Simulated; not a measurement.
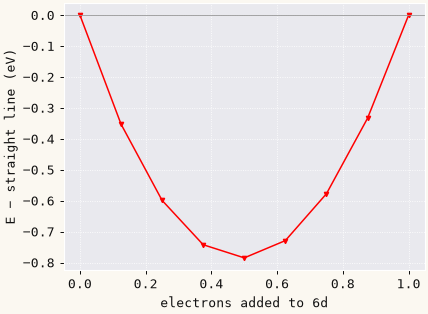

All numbers are computed, not measured: Dirac Kohn-Sham, PBEsol, spin-unpolarised, spherical densities, point nucleus (the in-house radial solver). The occupation of the 6d shell is varied from Pa⁺ ([Rn] 5f2 7s2 (open shells shared over both j by 2j + 1)) to Pa ([Rn] 5f2 6d1 7s2 (open shells shared over both j by 2j + 1)), with spherical fractional occupations. The plot shows the total energy less the straight line between the end points.

What does the shape say about the method?

The curve is convex (below the straight line), with the largest deviation among the points computed, −0.78 eV, at 0.5. The end points differ by 5.42 eV, the energy to take the electron out. Convexity is the mark of the delocalisation error, which puts fractional charges too low; for p, d and f shells the spherical spreading of the fraction adds to it.

Cost: 9 timed runs behind this took 0.32 to 0.35 s of wall time each (median 0.33 s), on one thread (processor not recorded).
